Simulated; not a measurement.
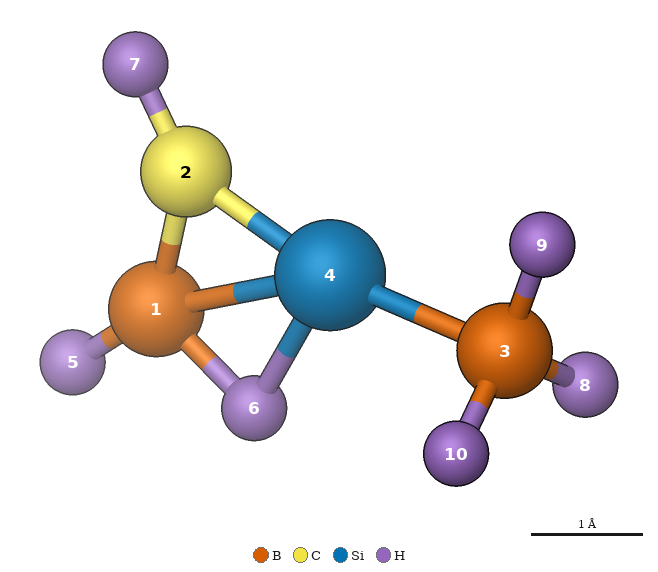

Orthographic view. Atoms fade into the background with distance from the viewer. Computed geometry: PBE0-D4/def2-TZVP optimisation. No frequency run is at hand to confirm it as a minimum.

Give the geometry as a Z-matrix, atoms in numerical order, with these reference atoms: 2 to 1; 3 to 2, 1; 4 to 2, 1, 3; 5 to 1, 2, 4; 6 to 1, 5, 2; 7 to 2, 1, 5; 8 to 3, 4, 6; 9 to 3, 8, 4; 10 to 3, 9, 8.

```
B  
C    1   1.456
B    2   3.658   1    88.4
Si   2   1.725   1    81.3   3    -0.1
H    1   1.188   2   141.5   4   180.0
H    1   1.303   5   108.2   2   180.0
H    2   1.076   1   135.3   5     0.0
H    3   1.210   4   102.7   6    59.7
H    3   1.208   8   115.8   4  -110.1
H    3   1.210   9   115.9   8   138.5
```

Run time: the PBE0-D4/def2-TZVP run behind this (10 atoms in its input) took 49 s of wall time on 2 threads of AMD EPYC 9R45. The host was shared, so the time is rough. The program was a development build.
